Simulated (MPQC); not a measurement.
# [CF3]− (SMILES F[C-](F)F) at HF/cc-pCVDZ

Aim: the energy change on altering one bond length of [CF3]− at HF/cc-pCVDZ, from 2 runs. 

The results are computed with MPQC 2.3.1.

3 further runs of the same task are left out: 3 set aside as unsound or not needed.

## 1. The molecule

[CF3]−: 4 atoms, total charge -1, spin state singlet. SMILES: `F[C-](F)F`. The shape is that of a PBE0-D4/def2-TZVPD optimisation.

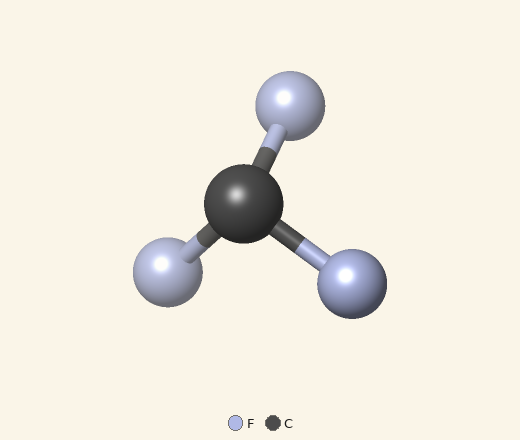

The structure, seen from a chosen angle (fluorine light blue, carbon dark grey).

## 2. The energy at HF/cc-pCVDZ

input.in

```
% CF3
molecule<Molecule>: (
   symmetry = c1
   unit = angstrom
   { atoms geometry } = {
      F  [ -1.222100       0.038800       0.331900 ]
      C  [ -0.066700      -0.100500      -0.481500 ]
      F  [ 0.670200      -1.034400       0.293700 ]
      F  [ 0.618700       1.096100      -0.144200 ]
   }
)
basis<GaussianBasisSet>: (
   name = "cc-pCVDZ"
   molecule = $:molecule
)
mpqc: (
   checkpoint = no
   savestate = no
   restart = no
   do_energy = yes
   do_gradient = no
   optimize = no
   mole<CLHF>: (
      molecule = $:molecule
      basis = $:basis
      total_charge = -1
      memory = 1000000000
      print_evals = yes
      print_npa = yes
      maxiter = 80
      guess_wavefunction<CLHF>: (
         molecule = $:molecule
         total_charge = -1
         memory = 1000000000
         value_accuracy = 1e-3
         basis<GaussianBasisSet>: (
            name = "STO-3G"
            molecule = $:molecule
         )
      )
   )
)
```

Started as:

```
$ mpqc -o input.out input.in
```

What it wrote:

```text
MPQC: Massively Parallel Quantum Chemistry
[...]
      CLSCF::init: total charge = -1
[...]
      nbasis = 20
[...]
      iter     1 energy = -329.8475954120 delta = 5.39851e-01
[...]
  LUMO is    18   A =   0.580572
  total scf energy = -336.1447204158
Value of the MolecularEnergy: -336.1447204158
[...]
      symmetry = c1
[...]
```

Wall time 2.9 s (1 thread of Arm Neoverse V2, shared host); peak memory 0.26 GiB.

## 3. The distorted shape

mol.in

```
molecule<Molecule>: (
  symmetry = c1
  unit = angstrom
  { atoms geometry } = {
    F  [ -1.258946       0.085496       0.293139 ]
    C  [ -0.103546      -0.053804      -0.520261 ]
    F  [ 0.670200      -1.034400       0.293700 ]
    F  [ 0.581854       1.142796      -0.182961 ]
  }
)
basis<GaussianBasisSet>: (
  name = "cc-pCVDZ"
  molecule = $:molecule
)
mpqc: (
  checkpoint = no
  savestate = no
  restart = no
  do_energy = yes
  do_gradient = no
  optimize = no
  mole<CLHF>: (
    molecule = $:molecule
    basis = $:basis
    total_charge = -1
    memory = 1000000000
    print_evals = yes
    print_npa = yes
    maxiter = 80
    guess_wavefunction<CLHF>: (
      molecule = $:molecule
      total_charge = -1
      memory = 1000000000
      value_accuracy = 1e-3
      basis<GaussianBasisSet>: (
        name = "STO-3G"
        molecule = $:molecule
      )
    )
  )
)
```

Started as:

```
$ mpqc -o mol.out mol.in
```

What it wrote:

```text
MPQC: Massively Parallel Quantum Chemistry
[...]
      CLSCF::init: total charge = -1
[...]
      nbasis = 20
[...]
      iter     1 energy = -329.7910038887 delta = 5.40106e-01
[...]
  LUMO is    18   A =   0.557352
  total scf energy = -336.1420656996
Value of the MolecularEnergy: -336.1420656996
[...]
      symmetry = c1
[...]
```

Wall time 3.3 s (1 thread of Arm Neoverse V2, shared host); peak memory 0.26 GiB.

## 4. Outcome

Level: HF/cc-pCVDZ.

```
                                                              quantity          value
                                             first shape: total energy  -336.14472 Eh
                                              first shape: HOMO energy       -3.11 eV
                                              first shape: LUMO energy       15.80 eV
    first shape: HOMO–LUMO gap (to an unbound level, set by the basis)       18.91 eV
                                         distorted shape: total energy  -336.14207 Eh
                                          distorted shape: HOMO energy       -3.39 eV
                                          distorted shape: LUMO energy       15.17 eV
distorted shape: HOMO–LUMO gap (to an unbound level, set by the basis)       18.56 eV
     energy change with the C2–F3 bond stretched from 1.420 to 1.491 Å       0.072 eV
```

With the C2–F3 bond stretched from 1.420 to 1.491 Å the energy rises by 0.07 eV (7.0 kJ/mol). The first shape isn't relaxed at this level, so the change isn't measured from a minimum.
